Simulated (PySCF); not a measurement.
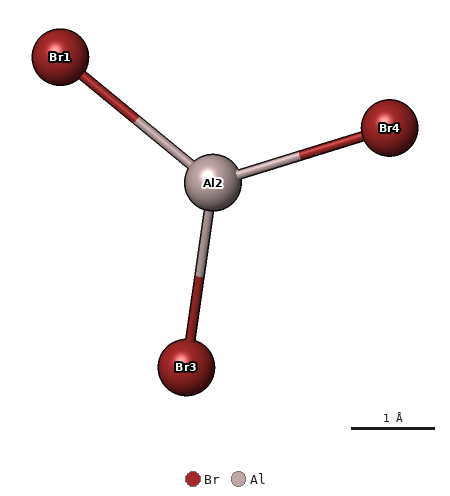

**Figure 1.** The starting structure (ball-and-stick view, seen at a tilt; atoms are numbered from 1 in the order of the input). Sticks mark near contacts. Bond lengths as drawn: Al–Br 2.41 Å.

## Geometry relaxation, with input and output: AlBr$_{3}$ (charge −1)

- system: AlBr$_{3}$, charge −1, multiplicity 2
- method: PBE0-D3(BJ)/ma-def2-SVP geometry optimisation, gas phase (PySCF 2.14.0)

Input file:
```
{"job": {"xc": "PBE0", "basis": "ma-def2-SVP", "d3": "d3bj", "grid": 1, "kind": "geom"}, "charge": -1, "multiplicity": 2}
Br    -1.892906    -1.475812    -0.009660
Al    -0.000010     0.012414    -0.032713
Br     2.216804    -0.922356    -0.000499
Br    -0.282952     2.404844    -0.048544
```

The first line tells a small driver script what to run in PySCF; the rest is the geometry in Å.

Run on 1 CPU thread, shared host.

Run as:
```bash
OMP_NUM_THREADS=1 python <driver script> task.json out
```

What the program printed:
```
step   0  E = -7963.13366655  max force = 0.006837
step   1  E = -7963.13753361  max force = 0.018489
step   2  E = -7963.14813145  max force = 0.018139
step   3  E = -7963.15142933  max force = 0.010875
step   4  E = -7963.15765876  max force = 0.011565
step   5  E = -7963.16099477  max force = 0.010468
step   6  E = -7963.16242962  max force = 0.004802
step   7  E = -7963.16217750  max force = 0.005037
step   8  E = -7963.16257550  max force = 0.002893
step   9  E = -7963.16251900  max force = 0.002148
step  10  E = -7963.16276220  max force = 0.000736
step  11  E = -7963.16280802  max force = 0.000672
step  12  E = -7963.16271157  max force = 0.002845
step  13  E = -7963.16283206  max force = 0.001566
step  14  E = -7963.16284708  max force = 0.001436
step  15  E = -7963.16287022  max force = 0.000997
step  16  E = -7963.16288660  max force = 0.000964
step  17  E = -7963.16289308  max force = 0.000871
step  18  E = -7963.16290766  max force = 0.000927
step  19  E = -7963.16291028  max force = 0.000866
step  20  E = -7963.16291138  max force = 0.000804
step  21  E = -7963.16291140  max force = 0.000692
step  22  E = -7963.16291256  max force = 0.000593
optimisation converged
```

Trajectory as extended XYZ (Å, eV, eV/Å), 23 frames, from step=0 to step=22:
```
4
Properties=species:S:1:pos:R:3:forces:R:3 step=0 energy=-216687.90413
Br   -1.8929   -1.4758   -0.0097   -0.2557  -0.2654   0.0585
Al    0.0000    0.0124   -0.0327    0.0141  -0.0099  -0.1520
Br    2.2168   -0.9224   -0.0005    0.2787  -0.0763   0.0456
Br   -0.2829    2.4048   -0.0485   -0.0370   0.3516   0.0479
4
Properties=species:S:1:pos:R:3:forces:R:3 step=1 energy=-216688.00936
Br   -1.8369   -1.6355    0.0321    0.0645   0.0556   0.2921
Al   -0.0448    0.0337   -0.1308    0.0433  -0.0684  -0.9507
Br    2.2147   -0.8512    0.0254   -0.1006   0.0579   0.2714
Br   -0.2920    2.4722   -0.0183   -0.0072  -0.0450   0.3872
4
Properties=species:S:1:pos:R:3:forces:R:3 step=2 energy=-216688.29774
Br   -1.7313   -1.6581    0.0953    0.1604   0.3632   0.3295
Al   -0.0569    0.0839   -0.3272    0.0986  -0.2147  -0.9327
Br    2.1239   -0.9015    0.0889   -0.2600   0.2241   0.2564
Br   -0.2947    2.4949    0.0515    0.0010  -0.3726   0.3468
4
Properties=species:S:1:pos:R:3:forces:R:3 step=3 energy=-216688.38748
Br   -1.5177   -1.6849    0.1619   -0.2360   0.5592   0.0145
Al   -0.0799    0.1739   -0.5226    0.1579  -0.5527  -0.1525
Br    1.9343   -0.9943    0.1539    0.0616   0.4835  -0.0426
Br   -0.2956    2.5245    0.1152    0.0166  -0.4900   0.1806
4
Properties=species:S:1:pos:R:3:forces:R:3 step=4 energy=-216688.55699
Br   -1.7538   -1.5556    0.1492    0.2259   0.2992   0.2241
Al   -0.0407    0.0338   -0.4752    0.0435  -0.1315  -0.5947
Br    2.1180   -0.8241    0.1351   -0.2240   0.1472   0.1725
Br   -0.2825    2.3652    0.0993   -0.0455  -0.3149   0.1981
4
Properties=species:S:1:pos:R:3:forces:R:3 step=5 energy=-216688.64777
Br   -1.7926   -1.4306    0.1844    0.0537  -0.0549   0.2070
Al   -0.0163   -0.0411   -0.5502    0.0683   0.0133  -0.5383
Br    2.1443   -0.7142    0.1565   -0.0425  -0.0970   0.1525
Br   -0.2944    2.2052    0.1177   -0.0795   0.1386   0.1788
4
Properties=species:S:1:pos:R:3:forces:R:3 step=6 energy=-216688.68681
Br   -1.6610   -1.4308    0.2272   -0.0879   0.0118  -0.0659
Al   -0.0205    0.0313   -0.6806    0.1005  -0.2469   0.0528
Br    2.0386   -0.7883    0.1918    0.0415   0.0374  -0.0741
Br   -0.3161    2.2070    0.1700   -0.0541   0.1977   0.0871
4
Properties=species:S:1:pos:R:3:forces:R:3 step=7 energy=-216688.67995
Br   -1.7451   -1.4425    0.1948    0.0858   0.0031   0.1003
Al   -0.0121   -0.0145   -0.5931    0.0319   0.0384  -0.2590
Br    2.1188   -0.7530    0.1633   -0.0805  -0.0041   0.0619
Br   -0.3206    2.2292    0.1435   -0.0371  -0.0375   0.0968
4
Properties=species:S:1:pos:R:3:forces:R:3 step=8 energy=-216688.69078
Br   -1.7163   -1.4426    0.2008    0.0521  -0.0051   0.0520
Al   -0.0098   -0.0039   -0.6197    0.0190   0.0259  -0.1487
Br    2.1034   -0.7563    0.1657   -0.0391   0.0048   0.0263
Br   -0.3363    2.2220    0.1616   -0.0319  -0.0256   0.0704
4
Properties=species:S:1:pos:R:3:forces:R:3 step=9 energy=-216688.68924
Br   -1.6393   -1.4515    0.2163   -0.0737   0.0205  -0.0784
Al   -0.0117    0.0334   -0.6791    0.0259  -0.0700   0.1105
Br    2.0481   -0.7846    0.1797    0.0682   0.0538  -0.0549
Br   -0.3561    2.2219    0.1916   -0.0204  -0.0043   0.0228
4
Properties=species:S:1:pos:R:3:forces:R:3 step=10 energy=-216688.69586
Br   -1.6737   -1.4442    0.2093   -0.0046  -0.0012  -0.0272
Al   -0.0079    0.0150   -0.6575    0.0139  -0.0224   0.0170
Br    2.0779   -0.7660    0.1722    0.0154   0.0280  -0.0276
Br   -0.3552    2.2144    0.1844   -0.0247  -0.0045   0.0378
4
Properties=species:S:1:pos:R:3:forces:R:3 step=11 energy=-216688.69711
Br   -1.6739   -1.4494    0.2011    0.0160  -0.0175  -0.0194
Al   -0.0049    0.0110   -0.6557    0.0040   0.0081   0.0081
Br    2.0939   -0.7445    0.1630    0.0060   0.0123  -0.0232
Br   -0.3741    2.2021    0.2000   -0.0260  -0.0029   0.0346
4
Properties=species:S:1:pos:R:3:forces:R:3 step=12 energy=-216688.69449
Br   -1.6334   -1.5129    0.1415    0.0854  -0.0548   0.0110
Al    0.0089    0.0108   -0.6445   -0.0658   0.1463  -0.0409
Br    2.1725   -0.6151    0.1017   -0.0313  -0.0657   0.0225
Br   -0.5070    2.1364    0.3098    0.0117  -0.0258   0.0074
4
Properties=species:S:1:pos:R:3:forces:R:3 step=13 energy=-216688.69776
Br   -1.6113   -1.5257    0.1354    0.0511  -0.0177   0.0038
Al    0.0038    0.0299   -0.6450   -0.0465   0.0805  -0.0425
Br    2.1556   -0.6362    0.1014   -0.0164  -0.0258   0.0141
Br   -0.5071    2.1513    0.3167    0.0118  -0.0371   0.0247
4
Properties=species:S:1:pos:R:3:forces:R:3 step=14 energy=-216688.69817
Br   -1.5614   -1.5627    0.0960   -0.0096  -0.0008   0.0146
Al    0.0003    0.0610   -0.6442   -0.0301   0.0214  -0.0739
Br    2.1582   -0.6133    0.0745    0.0003  -0.0044   0.0132
Br   -0.5562    2.1343    0.3821    0.0394  -0.0162   0.0460
4
Properties=species:S:1:pos:R:3:forces:R:3 step=15 energy=-216688.69880
Br   -1.5592   -1.5609    0.0951   -0.0224   0.0115  -0.0014
Al   -0.0038    0.0678   -0.6508   -0.0159  -0.0115  -0.0462
Br    2.1488   -0.6225    0.0728    0.0022   0.0090  -0.0037
Br   -0.5448    2.1349    0.3913    0.0361  -0.0091   0.0513
4
Properties=species:S:1:pos:R:3:forces:R:3 step=16 energy=-216688.69925
Br   -1.5607   -1.5581    0.0946   -0.0295   0.0233  -0.0200
Al   -0.0091    0.0722   -0.6595   -0.0046  -0.0306  -0.0058
Br    2.1399   -0.6270    0.0695    0.0037   0.0130  -0.0238
Br   -0.5291    2.1321    0.4039    0.0303  -0.0057   0.0496
4
Properties=species:S:1:pos:R:3:forces:R:3 step=17 energy=-216688.69942
Br   -1.5681   -1.5536    0.0927   -0.0278   0.0292  -0.0310
Al   -0.0144    0.0737   -0.6661    0.0052  -0.0335   0.0242
Br    2.1342   -0.6278    0.0634    0.0021   0.0072  -0.0380
Br   -0.5107    2.1269    0.4185    0.0204  -0.0029   0.0448
4
Properties=species:S:1:pos:R:3:forces:R:3 step=18 energy=-216688.69982
Br   -1.5742   -1.5525    0.0917   -0.0146   0.0257  -0.0236
Al   -0.0135    0.0702   -0.6627    0.0023  -0.0228   0.0077
Br    2.1390   -0.6241    0.0623   -0.0065  -0.0015  -0.0318
Br   -0.5103    2.1257    0.4172    0.0187  -0.0015   0.0477
4
Properties=species:S:1:pos:R:3:forces:R:3 step=19 energy=-216688.69989
Br   -1.5845   -1.5462    0.0870   -0.0089   0.0189  -0.0204
Al   -0.0160    0.0698   -0.6636    0.0053  -0.0085   0.0075
Br    2.1384   -0.6250    0.0541   -0.0086  -0.0105  -0.0316
Br   -0.4968    2.1206    0.4310    0.0121   0.0001   0.0445
4
Properties=species:S:1:pos:R:3:forces:R:3 step=20 energy=-216688.69992
Br   -1.5921   -1.5402    0.0817   -0.0063   0.0121  -0.0156
Al   -0.0173    0.0712   -0.6631    0.0051   0.0017   0.0017
Br    2.1378   -0.6292    0.0456   -0.0089  -0.0125  -0.0274
Br   -0.4874    2.1175    0.4441    0.0101  -0.0014   0.0413
4
Properties=species:S:1:pos:R:3:forces:R:3 step=21 energy=-216688.69992
Br   -1.5981   -1.5340    0.0752   -0.0068   0.0090  -0.0133
Al   -0.0191    0.0757   -0.6635    0.0048   0.0030   0.0017
Br    2.1349   -0.6368    0.0351   -0.0058  -0.0092  -0.0240
Br   -0.4767    2.1144    0.4617    0.0078  -0.0028   0.0356
4
Properties=species:S:1:pos:R:3:forces:R:3 step=22 energy=-216688.69995
Br   -1.6027   -1.5289    0.0697   -0.0059   0.0065  -0.0111
Al   -0.0201    0.0796   -0.6633    0.0024   0.0023   0.0000
Br    2.1332   -0.6434    0.0260   -0.0035  -0.0056  -0.0194
Br   -0.4694    2.1119    0.4760    0.0070  -0.0033   0.0305
```

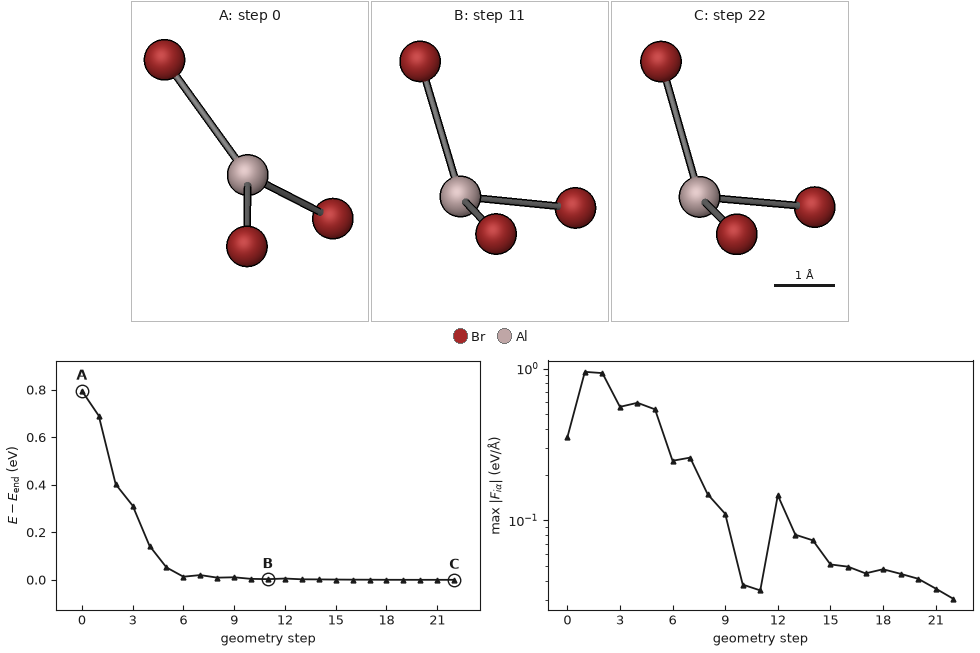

**Figure 2.** Frames of the relaxation (ball-and-stick view, seen at a tilt) above the curves, on which the letters mark them (steps are counted from 0).

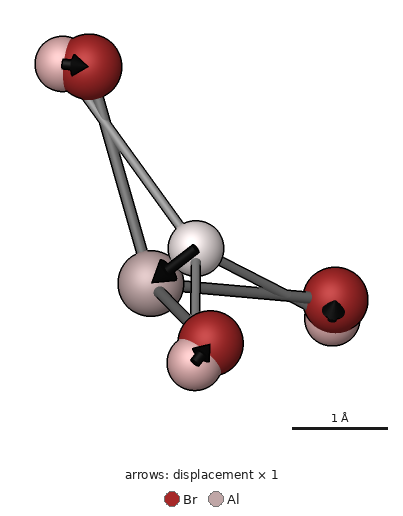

**Figure 3.** Start (faint) and end (solid) with the displacements as black arrows, at true length (ball-and-stick view, seen at a tilt). The two geometries are laid on each other by the best rigid fit. Al2 moves most after the best rigid fit: 0.64 Å. By element the largest moves are Al 0.64 Å, Br 0.30 Å. Among the contacts that change: Al2–Br3 2.406 → 2.374 Å. Among the angles that change: Br1–Al2–Br4 121.4° → 107.8°, Br3–Al2–Br4 119.6° → 107.1°, Br1–Al2–Br3 118.9° → 108.0°. The energy falls by 0.796 eV in 22 geometry steps. Largest force component: 0.35 eV/Å at the start, 0.03 eV/Å at the end. (Atoms are counted from 1 in the order of the input.)

Key numbers:

```json
{"quantity": "outcome", "value": "converged"}
{"quantity": "total energy", "value": "−7963.162913 hartree"}
{"quantity": "⟨S²⟩", "value": "0.752"}
{"quantity": "point group", "value": "C3v"}
{"quantity": "wall time", "value": "8.6 min"}
{"quantity": "peak memory", "value": "0.66 GiB"}
```

Hardware: one thread of Arm Neoverse N1. The machine was shared with other jobs.
